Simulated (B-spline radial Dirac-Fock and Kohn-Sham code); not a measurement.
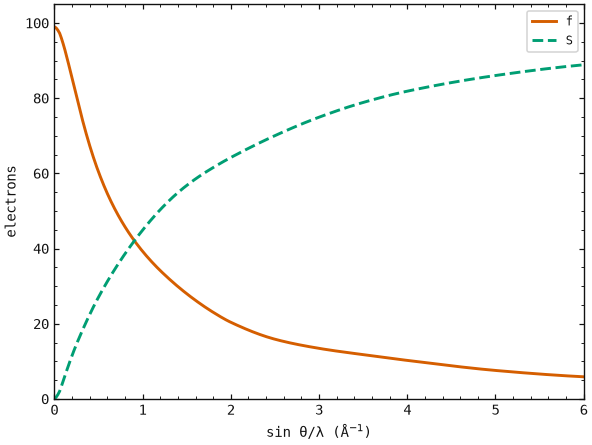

The X-ray form factor f and the incoherent scattering function S against sin θ/λ. The figure is for Fm⁺ ([Rn] 5f11 6d1 7s1), which is not the ground configuration. Computed with a radial B-spline solver: the spherical Dirac–Fock density (average of configuration), S by Waller and Hartree.

Where has f fallen to half its forward value?

Answer. Near sin θ/λ = 0.71 Å⁻¹.
